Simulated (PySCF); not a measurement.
**C6H13ClO2Si: density, localisation and related maps**

```xyz
23

C    -2.0538    1.8295   -1.0366
O    -1.7808    0.4632   -0.8745
C    -1.3836    0.1363    0.4412
C    -1.0268   -1.3293    0.4930
C     0.1200   -1.8149    1.3381
C     0.2360   -1.8234   -0.1517
Cl    0.1378   -3.3846   -0.9590
C     1.1890   -0.9086   -0.8969
O     1.6171    0.1333   -0.0809
Si    2.4581    1.4580   -0.4905
H    -1.1643    2.4385   -0.8283
H    -2.8659    2.1558   -0.3743
H    -2.3560    1.9654   -2.0730
H    -0.5206    0.7485    0.7361
H    -2.2087    0.3410    1.1441
H    -1.8850   -1.9842    0.4047
H     0.7102   -1.0781    1.8616
H     0.0175   -2.7586    1.8513
H     0.6816   -0.5162   -1.7874
H     2.0561   -1.4950   -1.2288
H     1.7548    2.2356   -1.5152
H     3.7836    1.1093   -1.0049
H     2.4789    2.1056    0.8125
```

Geometry: GFN2-xTB.

These are results of PySCF, PBE0/pcSseg-1, SCF density, gas phase, non-relativistic, not measurements.

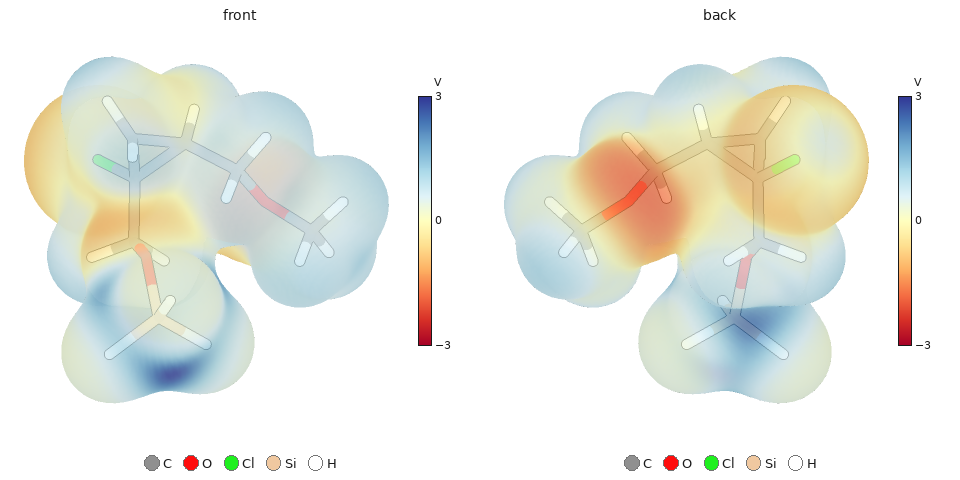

Figure 1. The molecular electrostatic potential painted on the density surface at 0.004 e/bohr³, seen from the front and from behind; red is negative and blue positive.

### Describe the electrostatic potential map.

The most negative region (about −1.8 V, or −42 kcal/mol for a unit charge) lies over O2, the most positive (about +2.5 V, or +58 kcal/mol for a unit charge) over Si10. Cl7 shows a σ-hole: about +0.5 V, or +12 kcal/mol for a unit charge at the tip opposite its bond, against about −0.7 V, or −16 kcal/mol for a unit charge on its flanks. O2 is a likely acceptor of a hydrogen bond.

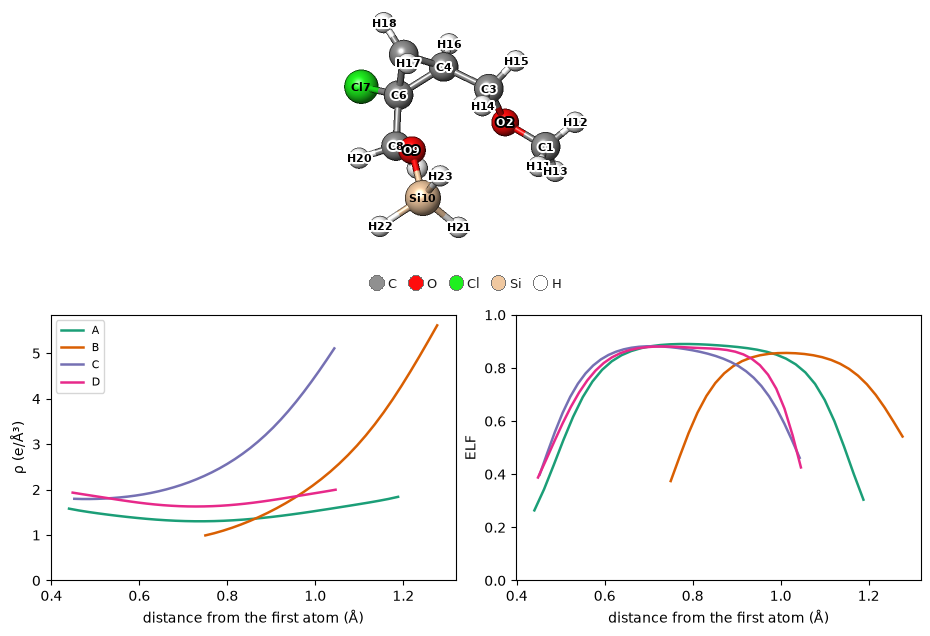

Figure 2. Electron density and ELF along straight lines between neighbouring atoms. The curves leave out the atomic cores. The structure is drawn too.

### Which curve belongs to which contact (C–C, C–Cl, C–O and Si–O)? The first atom named is at distance zero.

Curve A: C–Cl (1.76 Å): ρ at the midpoint is about 1.4 e/Å³; the ELF peaks at about 0.90 between the atoms; a shared electron pair. Curve B: Si–O (1.62 Å): ρ at the midpoint is about 1.2 e/Å³; the ELF peaks at about 0.85 between the atoms (a short, strongly polar bond). Curve C: C–O (1.39 Å): the density is about 2.1 e/Å³ at the midpoint, with its minimum of 1.8 e/Å³ about 0.5 Å from C; the ELF peaks at about 0.90 between the atoms; a shared but strongly polarised pair. Curve D: C–C (1.49 Å): ρ is about 1.6 e/Å³ halfway; the ELF peaks at about 0.90 between the atoms; a covalent bond.

Timing: the PBE0/pcSseg-1 NMR shielding run behind this (23 atoms in its input) took 2.5 min (wall time) on one thread of Arm Neoverse N1, with a peak memory of 1.2 GiB. The host was shared, so the time is rough.
